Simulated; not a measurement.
**Strength of the C–O bond: CH6GeO → GeH3O + CH3**

Species: CH6GeO `C[O][GeH3]`, singlet; GeH3O `[O][GeH3]`, doublet; CH3 (methyl radical) `[CH3]`, doublet. 

Shapes, held fixed at every level: PBE0-D4/def2-TZVP. Programs: an electronic-structure code. The zero-point and thermal change to 298 K, harmonic and unscaled (PBE0-D4/def2-TZVP), is -23.0 kJ/mol.

| level | kind | ΔH(298 K) (kJ/mol) | less CCSD(T)/def2-TZVPP | core time (sum over the molecules) |
| --- | --- | --- | --- | --- |
| SPW92/def2-TZVPP | LDA | +465.7 | +89.9 | 9.3 s |
| r2SCAN-D4/def2-TZVPP | meta-GGA | +349.8 | -26.0 | 58 s |
| B3LYP-D4/def2-TZVPP | global hybrid | +360.7 | -15.1 | 22 s |
| PBE0-D4/def2-TZVPP | global hybrid | +370.7 | -5.1 | 16 s |
| B2PLYP/def2-TZVPP | double hybrid | +369.3 | -6.5 | 27 s |
| MP2/def2-SVP | perturbation theory | +403.6 | +27.8 | – |
| CCSD(T)/def2-TZVPP | coupled cluster or CI | +375.8 | 0.0 | 1.7 min |

The highest level, CCSD(T)/def2-TZVPP, gives ΔH(298 K) = +375.8 kJ/mol; the levels span +349.8 to +465.7. The column of differences is taken from that level and isn't an error. No measured value is set beside it here. Open shells run unrestricted unless RO is named. Relativity is left out for Ge unless named. Correlated rows may include outer-core shells of Ge, which these sets cover unevenly. Core time is wall time times threads, on shared x86 and Arm servers, and rough.

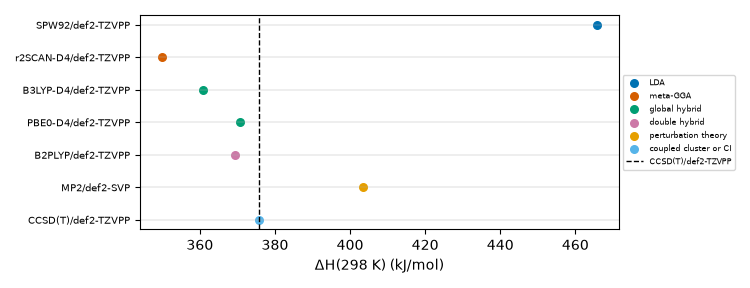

The values of the table, level by level.

Cost: 24 timed runs behind this (inputs of 4 to 9 atoms) took 0.25 to 64 s of wall time each (median 2.8 s), on 2 threads (processor not recorded). Of these: PBE0-D4/def2-TZVPP single point (3 runs), 0.35 to 6 s each; PBE0-D4/def2-TZVP vibrational analysis (3 runs), 3.1 to 64 s each. The times give a sense of scale, and aren't a controlled comparison. The program was a development build.
